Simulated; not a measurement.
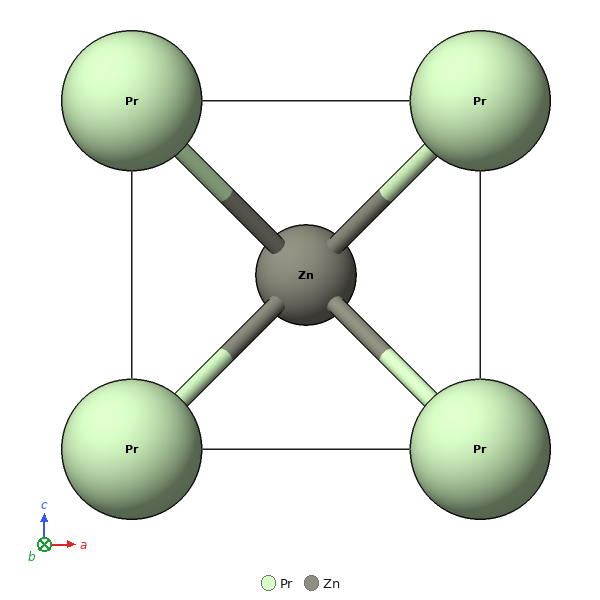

Ball-and-stick representation of a periodic structure, projected along the b axis. Thin lines show the conventional unit cell, with boundary atoms drawn in all their periodic places.

Edges and angles: a = 3.69 Å, b = 3.69 Å, c = 3.69 Å, α = 90.00°, β = 90.00°, γ = 90.00°.

Bonds are drawn for Pr–Zn up to 3.57 Å (cut-off distances).

The composition is PrZn.

What does the coordination shell of Zn look like?

Answer. Each Zn has eight Pr in a cubic arrangement at about 3.2 Å.

What kind of network do the bonds form?

Answer. The bonds build a three-dimensional framework.

The structure was taken from a structure type known for this compound. The cell was then strained or its atoms displaced on purpose. A calculation with the program used it as input.

Run time: the PBE single point behind this (2 atoms in its input) took 6.5 min of wall time on 2 threads of Arm Neoverse N1. The host was shared with other jobs. The program was a development build.
